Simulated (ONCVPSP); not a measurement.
Run report: Ru, pseudopotential generation

Ruthenium (Ru, Z = 44), core [Ar] 3d10, reference valence 4s2 4p6 4d7 5s1, valence charge 16. Level asked for: ONCV potential, LDA (Perdew-Wang 92), scalar-relativistic, made with ONCVPSP 4.0.1.

Outcome:

- outcome: ended with an error
- hardware: 1 CPU thread, shared host

Diagnosis:

The generator stopped with the message “ERROR pspot: first pseudo wave function has node, program will stop”. In words: the optimised pseudo-wave of the first projector has a node, so the radial equation cannot be inverted for a potential. The 4s radius (0.450 bohr) lies inside the outermost all-electron node (0.481 bohr). It was at work on the s channel when it stopped.

Input:
```
# ATOM AND REFERENCE CONFIGURATION
# atsym  z   nc   nv     iexc    psfile
  Ru 44.00    6    4  -001012      upf
#
#   n    l    f
    1    0    2.00
    2    0    2.00
    2    1    6.00
    3    0    2.00
    3    1    6.00
    3    2   10.00
    4    0    2.00
    4    1    6.00
    4    2    7.00
    5    0    1.00
#
# PSEUDOPOTENTIAL AND OPTIMIZATION
# lmax
    2
#
#   l,   rc,      ep,       ncon, nbas, qcut
    0    0.45    0.00    4    8   32.00
    1    1.90    0.00    4    7    9.20
    2    1.40    0.00    3    6    7.80
#
# LOCAL POTENTIAL
# lloc, lpopt,  rc(5),   dvloc0
    4    5    0.35    1.00
#
# VANDERBILT-KLEINMAN-BYLANDER PROJECTORs
# l, nproj, debl
    0    2    3.30
    1    2    1.70
    2    2    1.80
#
# MODEL CORE CHARGE
# icmod, fcfact, rcfact
    1    0.30    0.00
#
# LOG DERIVATIVE ANALYSIS
# epsh1, epsh2, depsh
   -4.00    5.00    0.02
#
# OUTPUT GRID
# rlmax, drl
    6.00    0.01
#
# TEST CONFIGURATIONS
# ncnf
    4
# nvcnf
#   n    l    f
    4
    4    0    2.00
    4    1    6.00
    4    2    7.00
    5    0    0.00
#
    4
    4    0    2.00
    4    1    6.00
    4    2    6.00
    5    0    0.00
#
    4
    4    0    2.00
    4    1    6.00
    4    2    5.00
    5    0    0.00
#
    4
    4    0    2.00
    4    1    6.00
    4    2    7.50
    5    0    0.50
#
```

Launched with:
```bash
oncvpsp.x < Ru.dat > Ru.out
```

Output (extracts):
```
ONCVPSP  (Optimized Norm-Conservinng Vanderbilt PSeudopotential)
scalar-relativistic version 4.0.1

#   n    l    f        energy (Ha)
    1    0    2.00    -8.0512426E+02
    2    0    2.00    -1.1578971E+02
    2    1    6.00    -1.0377679E+02
    3    0    2.00    -2.0370752E+01
    3    1    6.00    -1.6423206E+01
    3    2   10.00    -1.0050365E+01
    4    0    2.00    -2.8091578E+00
    4    1    6.00    -1.7099166E+00
    4    2    7.00    -1.9847021E-01
    5    0    1.00    -1.6576711E-01

Reference configufation results
  iterations    29
  all-electron total energy (Ha)   -4.52627844D+03

Begin loop to  construct optimized pseudo wave functions
and semi-local pseudopoentials for all angular momenta

Calculating optimized projector #   1

 for l=   0

    Fraction of norm inside rc  0.074957
    Optimizing pswf for qcut=  31.97 a_B^-1,  ecut= 510.95 Ha
    Residual kinetic energy error=  1.69D-07 Ha
 ERROR pspot:  first pseudo wave function has node,          program will stop
 ERROR pspot: try changing psp parameters for this l
```

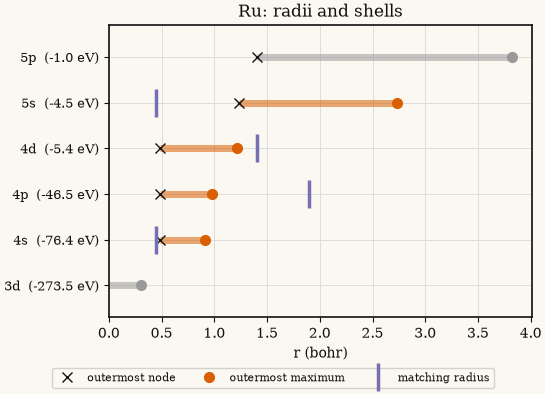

**Figure 1.** Outer shells of the all-electron reference atom: each bar runs from the outermost node (or the nucleus) to the outermost maximum of u(r); the tick is the radius chosen for the pseudo-wave. Shells without a tick have no pseudo-wave of their own. Levels, nodes and maxima are from ld1.x, scalar-relativistic.

- Radii against the shells: 4s: 0.45 bohr, inside the outermost node; 4p: 1.90 bohr, outside the maximum; 4d: 1.40 bohr, outside the maximum; 5s: 0.45 bohr, inside the outermost node.

The ONCVPSP run behind this lasted 0.37 s of wall time on one thread (processor not recorded).
